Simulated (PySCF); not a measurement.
# NiP4H12+: ligand-field states

Aim: compute the ligand-field states of NiP4H12+ (`[PH3]->[Ni+](<-[PH3])(<-[PH3])<-[PH3]`).

Programs: PySCF 2.14.0, with routines of our own; each step states its level. All values are computed. Atoms count from 0.

## 1. The starting structure

17 atoms, charge 1, states of the metal's open shell are computed; geometry from: GFN2-xTB, shaken.

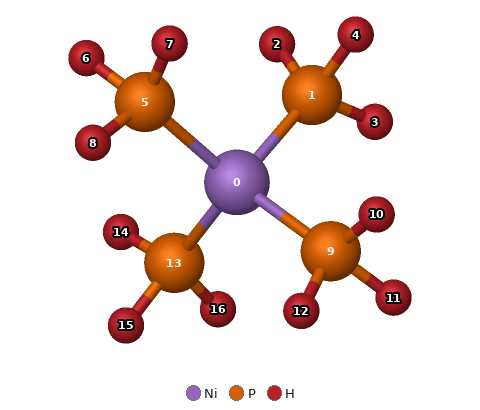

The starting geometry (nickel purple, phosphorus orange, hydrogen red); sticks join atoms by distance alone.

## 2. Optimising the geometry at B3LYP-D3(BJ)/def2-SVP

Job settings and geometry (Å):

```
{"job": {"xc": "B3LYP", "basis": "def2-SVP", "d3": "d3bj", "grid": 1, "maxiter": 40, "kind": "geom"}, "charge": 1, "metal": "Ni", "open_shell": "d9"}
Ni    -0.002550     0.008860    -0.120550
P     -0.017970    -0.021330     2.126340
H      0.555300    -1.051070     2.823770
H     -1.209820     0.025350     2.835590
H      0.621830     0.978970     2.847350
P      2.268350    -0.014320    -0.726840
H      3.075400    -1.070480    -0.479450
H      3.143020     0.969860    -0.332120
H      2.552210     0.073450    -2.106340
P     -1.142420     1.971040    -0.681530
H     -0.691480     3.218930    -0.360080
H     -2.457790     2.232050    -0.341290
H     -1.301340     2.257320    -2.036190
P     -1.123310    -1.958000    -0.720050
H     -0.650190    -3.212660    -0.399070
H     -1.320340    -2.187440    -2.068500
H     -2.434900    -2.203730    -0.349950
```

Started as:

```sh
$ OMP_NUM_THREADS=1 python lf_run.py task.json out
```

One launch serves the whole session: the jobs run in the order shown.

What it wrote:

```text
step   0  E = -2880.27485390  max force = 0.036181
step   1  E = -2880.28622508  max force = 0.008555
step   2  E = -2880.28678647  max force = 0.006361
step   3  E = -2880.28717802  max force = 0.002388
step   4  E = -2880.28727297  max force = 0.001284
step   5  E = -2880.28740909  max force = 0.000843
step   6  E = -2880.28742460  max force = 0.000921
step   7  E = -2880.28744158  max force = 0.000646
step   8  E = -2880.28744039  max force = 0.000440
optimisation converged
```

Run time: 12 min. Hardware: 1 thread of Intel Xeon at 2.50GHz, shared host; peak memory 0.76 GiB.

Energy and force along the way:

```tsv
step	energy from step 0 (eV)	largest force component (eV/Å)
0	0.0000	1.8605
1	-0.3094	0.4399
2	-0.3247	0.3271
3	-0.3354	0.1228
4	-0.3379	0.0660
5	-0.3416	0.0433
6	-0.3421	0.0474
7	-0.3425	0.0332
8	-0.3425	0.0226
```

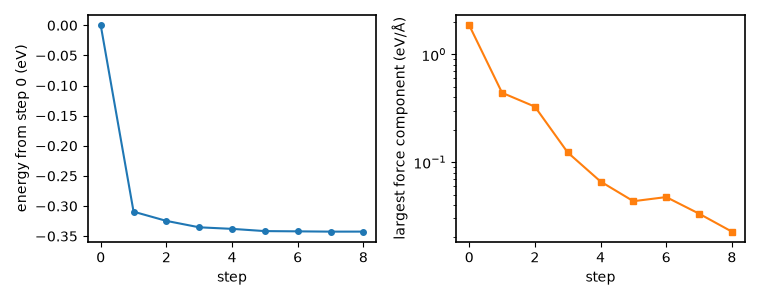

Energy and largest force along the relaxation.

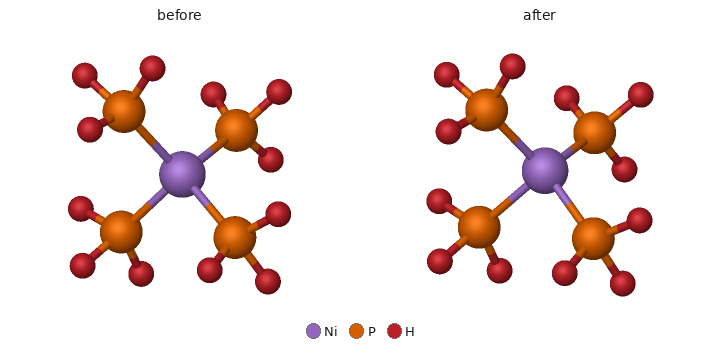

The geometry before (left) and after (right).

Bond lengths before and after, largest changes first:

```tsv
bond	before (Å)	after (Å)	change (Å)
Ni0–P5	2.351	2.278	-0.073
P5–H6	1.352	1.420	+0.068
Ni0–P13	2.342	2.275	-0.067
Ni0–P1	2.247	2.311	+0.064
Ni0–P9	2.338	2.275	-0.063
P9–H10	1.365	1.420	+0.055
P1–H2	1.369	1.420	+0.050
P5–H7	1.375	1.420	+0.045
```

The next job starts from the end point, and lists it.

```tsv
at the end point	value
rotational constants (GHz)	1.042, 1.021, 0.914
⟨S²⟩	0.756
```

## 3. Ligand-field states: state-averaged CASSCF

Job settings and geometry (Å):

```
{"job": {"kind": "lf", "basis": {"metal": "x2c-TZVPall", "ligand": "x2c-SVPall"}, "nevpt": true, "tol": 5}, "charge": 1, "metal": "Ni", "open_shell": "d9"}
Ni     0.000000     0.000000     0.000000
P      1.312082     1.346285     1.343682
H      2.195282     0.752185     2.283243
H      0.678826     2.264224     2.222656
H      2.232938     2.247615     0.747927
P      1.570742    -1.163298    -1.169209
H      2.473378    -2.032884    -0.501319
H      2.525195    -0.473126    -1.962284
H      1.126369    -2.077180    -2.160539
P     -1.184038     1.573608    -1.138878
H     -0.527629     2.524296    -1.965160
H     -2.021906     2.481873    -0.438671
H     -2.142262     1.130779    -2.088670
P     -1.186626    -1.135570     1.573578
H     -0.535460    -1.971810     2.518871
H     -2.154562    -2.074902     1.129277
H     -2.015945    -0.431278     2.486461
```

Method: state-averaged CASSCF of the metal d shell, SC-NEVPT2 on the averaged canonical orbitals, state-interaction spin-orbit coupling.

What it wrote (excerpt; [...] marks lines left out):

```text
basis functions 180, electrons 99, active (9e, 5o)
stage 1: DIIS on the effective Fock matrix, level shift 0.30
cycle   1  E = -2890.0337387411  dE = -2.890e+03  max|g| = 1.733e+00
cycle   2  E = -2890.1082423066  dE = -7.450e-02  max|g| = 2.142e+00
cycle   3  E = -2884.6375647495  dE =  5.471e+00  max|g| = 3.968e+00
cycle   4  E = -2891.1846845677  dE = -6.547e+00  max|g| = 7.395e-01
cycle   5  E = -2891.5380745015  dE = -3.534e-01  max|g| = 1.530e-01
cycle   6  E = -2891.5578143682  dE = -1.974e-02  max|g| = 5.526e-02
cycle   7  E = -2891.5676131805  dE = -9.799e-03  max|g| = 1.559e-02
cycle   8  E = -2891.5675335075  dE =  7.967e-05  max|g| = 1.646e-02
cycle   9  E = -2891.5685463561  dE = -1.013e-03  max|g| = 1.222e-02
cycle  10  E = -2891.5695223531  dE = -9.760e-04  max|g| = 7.760e-03
[... 6 cycles left out ...]
cycle  17  E = -2891.5703259777  dE = -8.653e-06  max|g| = 1.826e-03
cycle  18  E = -2891.5703320619  dE = -6.084e-06  max|g| = 1.729e-03
cycle  19  E = -2891.5703383157  dE = -6.254e-06  max|g| = 1.400e-03
cycle  20  E = -2891.5703420327  dE = -3.717e-06  max|g| = 1.226e-03
cycle  21  E = -2891.5703446632  dE = -2.630e-06  max|g| = 9.978e-04
cycle  22  E = -2891.5703461595  dE = -1.496e-06  max|g| = 9.825e-04
cycle  23  E = -2891.5703458872  dE =  2.723e-07  max|g| = 1.023e-03
cycle  24  E = -2891.5703457514  dE =  1.358e-07  max|g| = 1.066e-03
cycle  25  E = -2891.5703443166  dE =  1.435e-06  max|g| = 1.201e-03
cycle  26  E = -2891.5703411066  dE =  3.210e-06  max|g| = 1.541e-03
stage 2: quasi-Newton rotations from the point of smallest gradient
cycle  28  E = -2891.5703511328  dE = -4.973e-06  max|g| = 9.572e-04
cycle  30  E = -2891.5703516802  dE = -5.474e-07  max|g| = 2.075e-04
cycle  31  E = -2891.5703518132  dE = -1.329e-07  max|g| = 2.774e-05
cycle  32  E = -2891.5703518149  dE = -1.718e-09  max|g| = 8.990e-06
converged average energy = -2891.5703518149

 mult deg   label        CASSCF/cm-1   NEVPT2/cm-1
   2   1   2T2                 0.0           0.0
   2   1   2T2              2209.0        3197.7
   2   1   2T2              2394.2        3501.9
   2   1   2E               4117.6        6727.4
   2   1   2E               4182.6        6801.0

spin-orbit levels / cm-1
      0.00  x2  2T2 0.98
   2988.68  x2  2T2 0.69 2T2 0.29
   3720.44  x2  2T2 0.67 2T2 0.28
   6856.64  x2  2E 0.64 2E 0.32
   7070.62  x2  2E 0.65 2E 0.33
```

Run time: 46 s. Hardware: 1 thread of Intel Xeon at 2.50GHz, shared host; peak memory 0.65 GiB.

In short:

```tsv
quantity	value
spin-orbit constant ζ	571 cm⁻¹
```

Powder susceptibility:

```tsv
T (K)	χT (cm³ K/mol)	μ(eff)
2	0.507	2.01
5	0.508	2.02
10	0.508	2.02
20	0.510	2.02
30	0.512	2.02
50	0.515	2.03
75	0.519	2.04
100	0.523	2.04
150	0.530	2.06
200	0.538	2.07
250	0.546	2.09
300	0.554	2.10
```

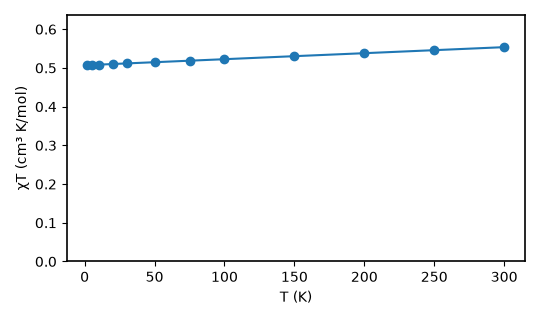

χT against temperature.

The fields below are evaluated on a grid from the run's orbitals.

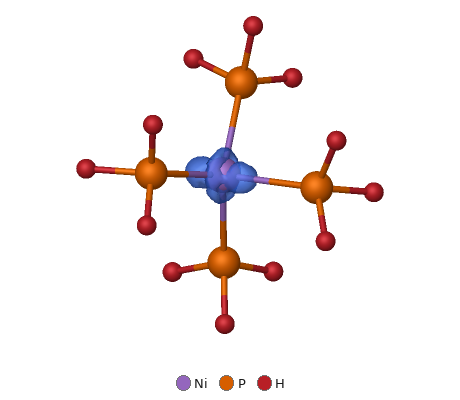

Spin density at ±0.3 e/Å³ (alpha excess blue, beta excess red).

In these pictures sticks join atoms by distance alone, so bonds to metals can be missing or extra.

## 4. Ligand-field states: state-averaged CASSCF (shift 0.1)

The job, as its differences from that of step 3:

```diff
@@ -1,2 +1,2 @@
-{"job": {"kind": "lf", "basis": {"metal": "x2c-TZVPall", "ligand": "x2c-SVPall"}, "nevpt": true, "tol": 5}, "charge": 1, "metal": "Ni", "open_shell": "d9"}
+{"job": {"kind": "lf", "basis": {"metal": "x2c-TZVPall", "ligand": "x2c-SVPall"}, "nevpt": true, "tol": 5, "shift": 0.1}, "charge": 1, "metal": "Ni", "open_shell": "d9"}
 Ni     0.000000     0.000000     0.000000
```

With the program's defaults for keys left out, this is: state-averaged CASSCF of the metal d shell, SC-NEVPT2 on the averaged canonical orbitals, state-interaction spin-orbit coupling.

What it wrote:

```text
basis functions 180, electrons 99, active (9e, 5o)
stage 1: DIIS on the effective Fock matrix, level shift 0.10
cycle   1  E = -2890.0337387411  dE = -2.890e+03  max|g| = 1.733e+00
cycle   2  E = -2889.6754849931  dE =  3.583e-01  max|g| = 2.355e+00
cycle   3  E = -2876.5878464557  dE =  1.309e+01  max|g| = 4.844e+00
cycle   4  E = -2890.9147464553  dE = -1.433e+01  max|g| = 7.366e-01
cycle   5  E = -2891.5106057954  dE = -5.959e-01  max|g| = 2.356e-01
cycle   6  E = -2891.5226106429  dE = -1.200e-02  max|g| = 5.519e-02
cycle   7  E = -2891.5616359522  dE = -3.903e-02  max|g| = 7.388e-02
cycle   8  E = -2891.5294507580  dE =  3.219e-02  max|g| = 5.924e-02
cycle   9  E = -2891.5457630464  dE = -1.631e-02  max|g| = 4.905e-02
cycle  10  E = -2891.5694412717  dE = -2.368e-02  max|g| = 2.100e-02
cycle  11  E = -2891.5662977384  dE =  3.144e-03  max|g| = 2.095e-02
cycle  12  E = -2891.5658215704  dE =  4.762e-04  max|g| = 2.239e-02
cycle  13  E = -2891.5677982927  dE = -1.977e-03  max|g| = 1.736e-02
cycle  14  E = -2891.5686113553  dE = -8.131e-04  max|g| = 1.274e-02
cycle  15  E = -2891.5688540916  dE = -2.427e-04  max|g| = 1.242e-02
stage 2: quasi-Newton rotations from the point of smallest gradient
cycle  17  E = -2891.5702739600  dE = -1.420e-03  max|g| = 3.249e-03
cycle  18  E = -2891.5703495783  dE = -7.562e-05  max|g| = 1.679e-03
cycle  20  E = -2891.5703510368  dE = -1.458e-06  max|g| = 6.663e-04
cycle  21  E = -2891.5703517617  dE = -7.249e-07  max|g| = 1.512e-04
cycle  22  E = -2891.5703518066  dE = -4.483e-08  max|g| = 7.478e-05
cycle  23  E = -2891.5703518142  dE = -7.649e-09  max|g| = 2.049e-05
cycle  24  E = -2891.5703518150  dE = -8.163e-10  max|g| = 4.386e-06
converged average energy = -2891.5703518150

 mult deg   label        CASSCF/cm-1   NEVPT2/cm-1
   2   1   2T2                 0.0           0.0
   2   1   2T2              2208.9        3197.7
   2   1   2T2              2394.1        3501.9
   2   1   2E               4117.5        6727.4
   2   1   2E               4182.5        6801.1

spin-orbit levels / cm-1
      0.00  x2  2T2 0.98
   2988.69  x2  2T2 0.69 2T2 0.29
   3720.47  x2  2T2 0.67 2T2 0.28
   6856.68  x2  2E 0.64 2E 0.32
   7070.68  x2  2E 0.65 2E 0.33
```

It took 38 s on 1 thread of Intel Xeon at 2.50GHz, shared host; peak memory 0.65 GiB.

In short:

```tsv
quantity	value
spin-orbit constant ζ	571 cm⁻¹
```

Powder susceptibility:

```tsv
T (K)	χT (cm³ K/mol)	μ(eff)
2	0.507	2.01
5	0.508	2.02
10	0.508	2.02
20	0.510	2.02
30	0.512	2.02
50	0.515	2.03
75	0.519	2.04
100	0.523	2.04
150	0.530	2.06
200	0.538	2.07
250	0.546	2.09
300	0.554	2.10
```

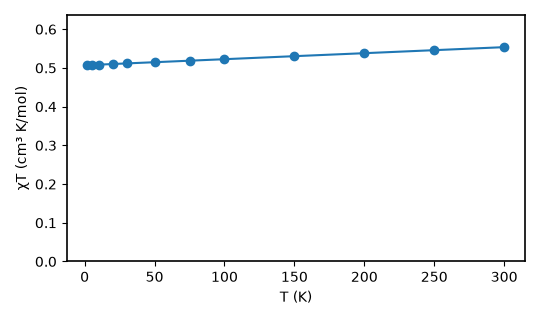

χT against temperature.

## 5. Ligand-field states: state-averaged CASSCF (x2c False)

The job, as its differences from that of step 4:

```diff
@@ -1,2 +1,2 @@
-{"job": {"kind": "lf", "basis": {"metal": "x2c-TZVPall", "ligand": "x2c-SVPall"}, "nevpt": true, "tol": 5, "shift": 0.1}, "charge": 1, "metal": "Ni", "open_shell": "d9"}
+{"job": {"kind": "lf", "basis": {"metal": "x2c-TZVPall", "ligand": "x2c-SVPall"}, "nevpt": true, "tol": 5, "x2c": false}, "charge": 1, "metal": "Ni", "open_shell": "d9"}
 Ni     0.000000     0.000000     0.000000
```

Level: state-averaged CASSCF of the metal d shell, SC-NEVPT2 on the averaged canonical orbitals, state-interaction spin-orbit coupling.

What it wrote (excerpt; [...] marks lines left out):

```text
basis functions 180, electrons 99, active (9e, 5o)
stage 1: DIIS on the effective Fock matrix, level shift 0.30
cycle   1  E = -2869.5517038129  dE = -2.870e+03  max|g| = 1.842e+00
cycle   2  E = -2869.6686350211  dE = -1.169e-01  max|g| = 2.404e+00
cycle   3  E = -2863.3877256770  dE =  6.281e+00  max|g| = 4.324e+00
cycle   4  E = -2870.8504286579  dE = -7.463e+00  max|g| = 7.847e-01
cycle   5  E = -2871.2270781575  dE = -3.766e-01  max|g| = 1.612e-01
cycle   6  E = -2871.2491365117  dE = -2.206e-02  max|g| = 5.853e-02
cycle   7  E = -2871.2593961071  dE = -1.026e-02  max|g| = 1.799e-02
cycle   8  E = -2871.2592730245  dE =  1.231e-04  max|g| = 1.818e-02
cycle   9  E = -2871.2605362883  dE = -1.263e-03  max|g| = 1.300e-02
cycle  10  E = -2871.2617807431  dE = -1.244e-03  max|g| = 9.743e-03
[... 6 cycles left out ...]
cycle  17  E = -2871.2628564934  dE = -1.411e-05  max|g| = 2.570e-03
cycle  18  E = -2871.2628678084  dE = -1.131e-05  max|g| = 2.411e-03
cycle  19  E = -2871.2628794433  dE = -1.163e-05  max|g| = 1.975e-03
cycle  20  E = -2871.2628852537  dE = -5.810e-06  max|g| = 1.825e-03
cycle  21  E = -2871.2628904109  dE = -5.157e-06  max|g| = 1.511e-03
cycle  22  E = -2871.2628938040  dE = -3.393e-06  max|g| = 1.459e-03
cycle  23  E = -2871.2628932321  dE =  5.720e-07  max|g| = 1.538e-03
cycle  24  E = -2871.2628917990  dE =  1.433e-06  max|g| = 1.642e-03
cycle  25  E = -2871.2628875298  dE =  4.269e-06  max|g| = 1.896e-03
cycle  26  E = -2871.2628787936  dE =  8.736e-06  max|g| = 2.412e-03
stage 2: quasi-Newton rotations from the point of smallest gradient
cycle  28  E = -2871.2629044236  dE = -1.062e-05  max|g| = 1.534e-03
cycle  30  E = -2871.2629056473  dE = -1.224e-06  max|g| = 3.701e-04
cycle  31  E = -2871.2629059607  dE = -3.135e-07  max|g| = 4.185e-05
cycle  32  E = -2871.2629059645  dE = -3.758e-09  max|g| = 1.358e-05
cycle  33  E = -2871.2629059650  dE = -5.057e-10  max|g| = 4.821e-06
converged average energy = -2871.2629059650

 mult deg   label        CASSCF/cm-1   NEVPT2/cm-1
   2   1   2T2                 0.0           0.0
   2   1   2T2              2133.8        3119.5
   2   1   2T2              2317.1        3422.2
   2   1   2E               4100.6        6728.1
   2   1   2E               4161.5        6797.3

spin-orbit levels / cm-1
      0.00  x2  2T2 0.98
   2900.62  x2  2T2 0.68 2T2 0.30
   3656.10  x2  2T2 0.67 2T2 0.29
   6853.51  x2  2E 0.62 2E 0.34
   7082.73  x2  2E 0.63 2E 0.35
```

Wall time 44 s (1 thread of Intel Xeon at 2.50GHz, shared host); peak memory 0.65 GiB.

Key values:

```tsv
quantity	value
spin-orbit constant ζ	583 cm⁻¹
```

Powder susceptibility:

```tsv
T (K)	χT (cm³ K/mol)	μ(eff)
2	0.510	2.02
5	0.510	2.02
10	0.511	2.02
20	0.513	2.02
30	0.514	2.03
50	0.518	2.03
75	0.521	2.04
100	0.525	2.05
150	0.533	2.06
200	0.541	2.08
250	0.549	2.10
300	0.557	2.11
```

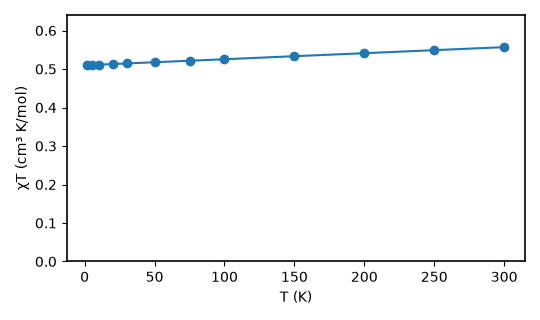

χT against temperature.

## 6. Results

| quantity | value |
| --- | --- |
| rotational constants (main isotopes) | 1.04, 1.02, 0.91 GHz |
| spin-orbit constant ζ (step 3, state-averaged CASSCF) | 571 cm⁻¹ |
| ground multiplicity, μ(eff) at 300 K (step 3, 4 donors at 2.27 to 2.31 Å) | 2, 2.10 μB |
| spin-orbit constant ζ (step 4, state-averaged CASSCF (shift 0.1)) | 571 cm⁻¹ |
| ground multiplicity, μ(eff) at 300 K (step 4, 4 donors at 2.27 to 2.31 Å) | 2, 2.10 μB |
| spin-orbit constant ζ (step 5, state-averaged CASSCF (x2c False)) | 583 cm⁻¹ |
| ground multiplicity, μ(eff) at 300 K (step 5, 4 donors at 2.27 to 2.31 Å) | 2, 2.11 μB |

What this shows: Over 8 steps the energy fell by 0.342 eV; of the bonds of the start, Ni0–P5 changed most, 2.351 to 2.278 Å. No frequency check was run at this level, so the end point may be a saddle. In step 3, χT goes from 0.51 at 2 K to 0.55 cm³ K/mol at 300 K, as higher levels fill or mix in.
